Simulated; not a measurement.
**C$_{2}$HGeN (SMILES [NH+]#C[C]#[Ge]) (charge +1, doublet): density, localisation and related maps**

Input

```
crystal:
  periodic: [false, false, false]
  atoms:
    - symbol: C
      position_ang: [-0.264426, 0.322514, -0.457424]
    - symbol: C
      position_ang: [0.429177, 0.764508, 0.552770]
    - symbol: Ge
      position_ang: [1.420069, 1.360792, 1.990647]
    - symbol: "N"
      position_ang: [-0.860556, -0.211345, -1.348860]
    - symbol: H
      position_ang: [-1.453525, 0.115280, -2.106312]
basis:
  gaussian: {orbitals: def2-TZVPD}
total_charge: 1
magnetization: {spin_polarized: true, initial_magnetization: 1}
hamiltonian: {xc: pbe0}
output: {forces: true, orbitals: {seedname: orbitals}}
```

Run with:

```sh
dft run input.yaml --threads 2 --pin off --max-ram 4350MiB --events-out events.jsonl --progress --plain --runs-dir runs
```

Geometry: B3LYP-D3(BJ)/6-311G**.

Computed with isolated molecule in a Gaussian basis; Kohn-Sham density functional theory, functional PBE0.

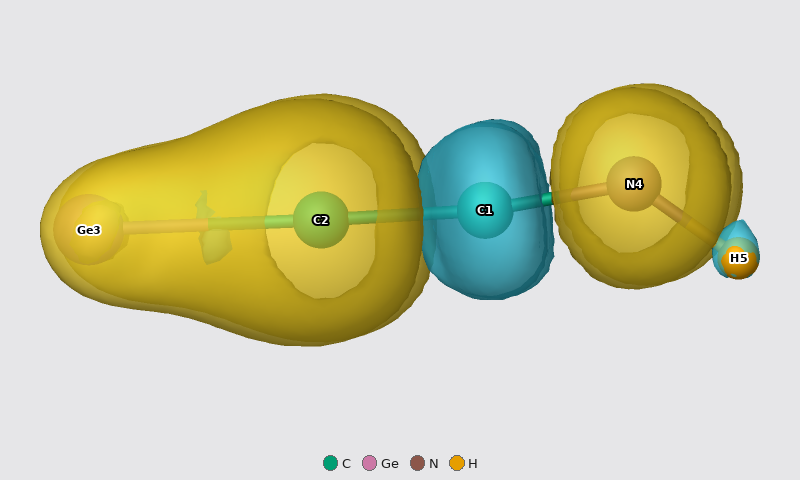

Figure 1. Isosurfaces of the spin density (α minus β) at +0.02 (yellow) and −0.02 e/Å³ (cyan), seen at a tilt.

**Describe the spin distribution.**

The unpaired spin (1 electron) lies mostly on C2 (about 0.5), N4 (about 0.3) and Ge3 (about 0.2), in electrons by Hirshfeld's partition.

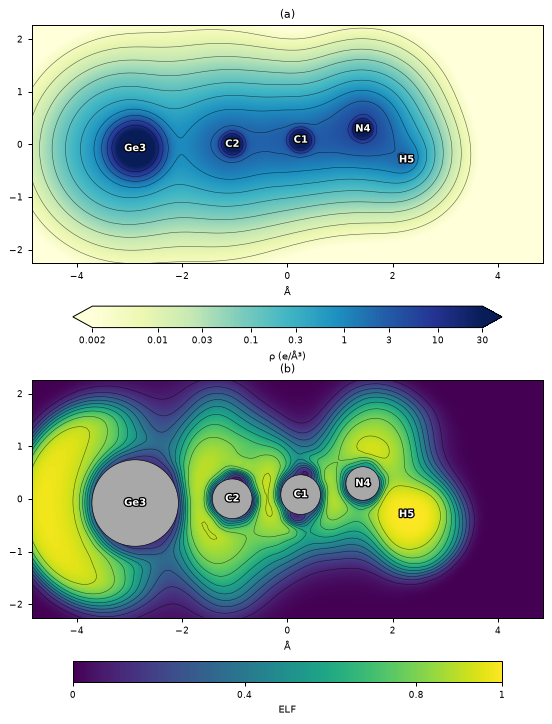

Figure 2. (a) electron density; (b) electron localisation function on the molecular plane. Grey discs cover the atomic cores in the ELF map.

**Read the bonding off the picture.**

- The section cuts through C, Ge, N and H sites.
- C–N (1.20 Å): the density is about 3.2 e/Å³ at the midpoint; the ELF peaks at about 0.85 between the atoms (a short, multiple covalent bond).
- C–C (1.30 Å): ρ at the midpoint is about 2.4 e/Å³; the ELF peaks at about 0.90 between the atoms (a multiple bond).
- C–Ge (1.85 Å): the density is about 0.97 e/Å³ at the midpoint; the ELF peaks at about 0.90 in the valence shell of C, 0.7 Å from its nucleus, and is about 0.50 at the midpoint.
- N–H (1.02 Å): the density is about 2.9 e/Å³ at the midpoint; the ELF climbs to about 1 towards the hydrogen, as it does in any bond to H (a covalent bond by its length).
- The ELF also peaks beside N4, away from the bonds: non-bonding electrons, paired or unpaired.

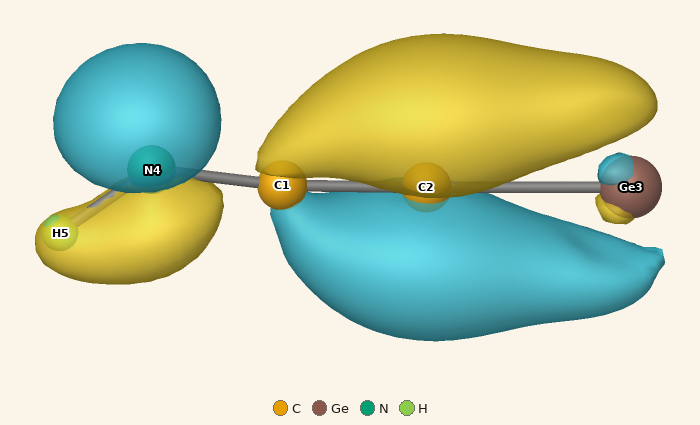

Figure 3. One frontier orbital at ±0.15 Å⁻³ᐟ² (yellow and cyan are the two phases), seen at an oblique angle.

**Which orbital is it: HOMO (β) or LUMO (β)?**

The HOMO (β), at −12.86 eV. By Hirshfeld shares it lies mainly on C2 (about 40 %), N4 (about 25 %), Ge3 (about 20 %) and C1 (about 10 %); it is symmetric in the molecular plane (an in-plane orbital: σ, lone-pair or in-plane π type).

The run behind this (5 atoms in its input) took 25 s on 2 threads of Arm Neoverse V1. The host was shared, and the program was a development build.
